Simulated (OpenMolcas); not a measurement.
# AlH (SMILES [AlH]) at 3 levels

We compute a comparison of 3 runs (M06-2X/6-311G, ACPF/6-311G, CISD/6-311G) of AlH. 

The calculation is run with OpenMolcas 26.06.

1 further run of the same task is left out (set aside as unsound or not needed).

### 1 The system as given

The species is AlH (2 atoms), meant as a singlet with charge 0. As SMILES, `[AlH]`. The Al1–H2 distance was set to 2.081 Å, away from the relaxed value.

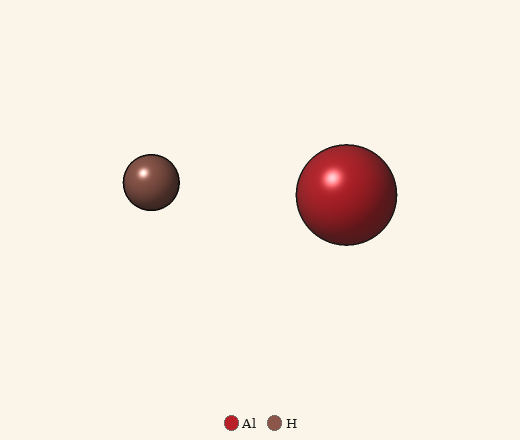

The structure, seen from a chosen angle (aluminium red, hydrogen brown).

### 2 A single-point energy at M06-2X/6-311G (run 1)

The input, mol.inp:

```
>>> EXPORT MOLCAS_PRINT=2

&gateway
  baslib=$CurrDir
  coord
  2
  angstrom
  Al       0.000000       0.000000      -0.441790
  H        0.000000       0.000000       1.639110
  basis=6-311G
  group=NoSym

&seward
  gridinput
  Grid=UltraFine
  End of Grid

&scf
  ksdft=M062X
  thresholds=1e-10 1e-07 1e-07 1e-05
  prorbitals=1 1
```

The basis set 6-311G is read from a file made from the Basis Set Exchange's data (not shown).

On the command line:

```console
$ export MOLCAS_MEM=1860
$ pymolcas mol.inp > mol.log
```

Log:

```text
--- Start Module: gateway ---
[...]
--- Stop Module: gateway /rc=_RC_ALL_IS_WELL_ ---
--- Start Module: seward ---
[...]
      Basis functions           24
--- Stop Module: seward /rc=_RC_ALL_IS_WELL_ ---
--- Start Module: scf ---
[...]
       Convergence after  10 Iterations
[...]
::    Total KS-DFT energy                            -242.9294535348
[...]
      Total spin, S                                     0.0000000000
[...]
      Total electronic charge=   14.000000
      Total            charge=   -0.000000
[...]
      Dipole Moment (debye):
      Origin of the operator (angstrom)=    0.0000    0.0000   -0.3669
                   X=  8.2544E-16               Y= -2.0133E-15               Z= -2.0556E+00           Total=  2.0556E+00
      Quadrupole Moment (debye*angstrom):
[...]
--- Stop Module: scf /rc=_RC_ALL_IS_WELL_ ---
[...]
```

It took 3 s on 1 thread of Arm Neoverse V2, shared host; peak memory 0.37 GiB.

### 3 A single-point energy at ACPF/6-311G (run 2)

The input, mol.input:

```
* AlH ACPF
&GATEWAY
BASLIB = $CurrDir
COORD
2
angstrom
Al       0.000000       0.000000      -0.441790
H        0.000000       0.000000       1.639110
BASIS = 6-311G
GROUP = NoSym
&SEWARD
&SCF
THRESHOLDS = 1e-10 1e-07 1e-07 1e-05
PRORBITALS = 1 1
&MOTRA
FROZEN = 5
&GUGA
ELECTRONS = 4
SPIN = 1
INACTIVE = 2
ACTIVE = 0
CIALL = 1
&CPF
ACPF
```

The basis set 6-311G is read from a file made from the Basis Set Exchange's data (not shown).

On the command line:

```console
$ export MOLCAS_MEM=1860
$ pymolcas mol.input > mol.log
```

Log:

```text
--- Start Module: gateway ---
[...]
--- Stop Module: gateway /rc=_RC_ALL_IS_WELL_ ---
[...]
      Basis functions           24
[...]
       Convergence after   9 Iterations
[...]
::    Total SCF energy                               -242.4253077006
[...]
      Total spin, S                                     0.0000000000
[...]
      *** WARNING: Default frozen orbitals is overwritten by user input.
      *** Default values:   2
[...]
--- Start Module: guga ---
[...]
--- Stop Module: guga /rc=_RC_ALL_IS_WELL_ ---
--- Start Module: cpf ---
[...]
      Active orbitals                            0       0
[...]
      Spin quantum number                      0.0
[...]
     FINAL ACPF ENERGY        -242.48034140
     FINAL CORRELATION ENERGY   -0.05503370  REFERENCE ENERGY    -242.42530770
[...]
      Title:  ACPF natural orbitals
[...]
      Total electronic charge=   14.000000
      Total            charge=   -0.000000
[...]
      Dipole Moment (debye):
      Origin of the operator (angstrom)=    0.0000    0.0000   -0.3669
                   X= -3.3240E-15               Y= -1.3947E-15               Z= -1.9523E+00           Total=  1.9523E+00
      Quadrupole Moment (debye*angstrom):
[...]
--- Stop Module: cpf /rc=_RC_ALL_IS_WELL_ ---
[...]
```

It took 1.6 s on 1 thread of Arm Neoverse V2, shared host; peak memory 0.37 GiB.

### 4 A single-point energy at CISD/6-311G (run 3)

The input, mol.input:

```
>>> EXPORT MOLCAS_PRINT=2
&GATEWAY
BASLIB=$CurrDir
COORD
2
angstrom
Al       0.000000       0.000000      -0.441790
H        0.000000       0.000000       1.639110
BASIS=6-311G
GROUP=NoSym
&SEWARD
&SCF
THRESHOLDS=1e-10 1e-07 1e-07 1e-05
PRORBITALS=1 1
&MOTRA
FROZEN=5
&GUGA
ELECTRONS=4
SPIN=1
INACTIVE=2
ACTIVE=0
CIALL=1
&CPF
SDCI
```

The basis set 6-311G is read from a file made from the Basis Set Exchange's data (not shown).

On the command line:

```console
$ export MOLCAS_MEM=1860
$ pymolcas mol.input > mol.log
```

Log:

```text
--- Start Module: gateway ---
[...]
--- Stop Module: gateway /rc=_RC_ALL_IS_WELL_ ---
[...]
      Basis functions           24
[...]
       Convergence after   9 Iterations
[...]
::    Total SCF energy                               -242.4253077006
[...]
      Total spin, S                                     0.0000000000
[...]
      *** WARNING: Default frozen orbitals is overwritten by user input.
      *** Default values:   2
[...]
--- Start Module: guga ---
[...]
--- Stop Module: guga /rc=_RC_ALL_IS_WELL_ ---
--- Start Module: cpf ---
[...]
      Active orbitals                            0       0
[...]
      Spin quantum number                      0.0
[...]
     FINAL CI ENERGY          -242.47814736
     FINAL CORRELATION ENERGY   -0.05283966  REFERENCE ENERGY    -242.42530770
[...]
     REL. CI ENERGY           -242.47814736
[...]
      Total electronic charge=   14.000000
      Total            charge=   -0.000000
[...]
      Dipole Moment (debye):
      Origin of the operator (angstrom)=    0.0000    0.0000   -0.3669
                   X= -3.3497E-15               Y= -1.4091E-15               Z= -1.9511E+00           Total=  1.9511E+00
      Quadrupole Moment (debye*angstrom):
[...]
--- Stop Module: cpf /rc=_RC_ALL_IS_WELL_ ---
[...]
```

It took 1.6 s on 1 thread of Arm Neoverse V2, shared host; peak memory 0.37 GiB.

### 5 All runs side by side

```
run          level  integration grid  frozen core orbitals  energy (Eh)  dipole moment (D) of the reference  HOMO energy (eV)  LUMO energy (eV)  wall time
  1  M06-2X/6-311G         UltraFine                     –  -242.929454                                2.06             -6.66             -1.40        3 s
  2    ACPF/6-311G                 –                     5  -242.480341                                1.94             -7.90              0.36      1.6 s
  3    CISD/6-311G                 –                     5  -242.478147                                1.94             -7.90              0.36      1.6 s
```

### 6 What came out

| quantity | value |
| --- | --- |
| run 3: total energy | -242.47815 Eh |
| run 3: dipole moment (mean-field density) | 1.94 D |
| run 3: HOMO energy (Hartree–Fock orbitals) | -7.90 eV |
| run 3: LUMO energy (Hartree–Fock orbitals) | 0.36 eV |
| run 3: HOMO–LUMO gap (Hartree–Fock orbitals) | 8.27 eV |
| run 3: correlation energy (5 core orbitals frozen) | -52.8 mEh |

All runs together took 6.1 s, the longest 3 s.
